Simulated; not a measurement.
# Phonon sideband

A model of a colour centre with displaced harmonic modes; the modes are chosen for illustration and stand for no material. The left panel shows six vibrations and how strongly an electronic transition excites each, the right one the spectrum that follows at 400 K. The transition without any vibration lies at 5.073 eV (dashed).

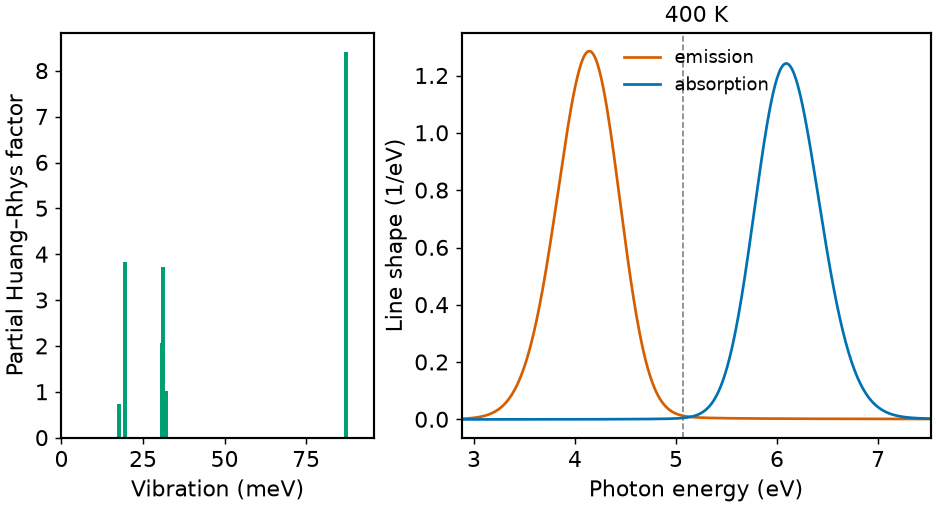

The Huang–Rhys factors add up to 19.79, the mean number of quanta that the transition leaves behind at low temperature. The mode at 87.1 meV carries the largest part of the relaxation energy, which is 1.03 eV in all. At absolute zero the zero-phonon line has a share exp(−19.79) = 2.5 × 10⁻⁹ of the line shape, before the factor of the photon energy that emission and absorption add, so the spectrum is all sideband. Emission peaks at 4.140 eV and absorption at 6.090 eV, on either side of the zero-phonon line.

Values given without a source come from calculations.

Measured cost: 0.91 s on 1 thread of Arm Neoverse N1, shared host (sum-sidebands (post-processing)).
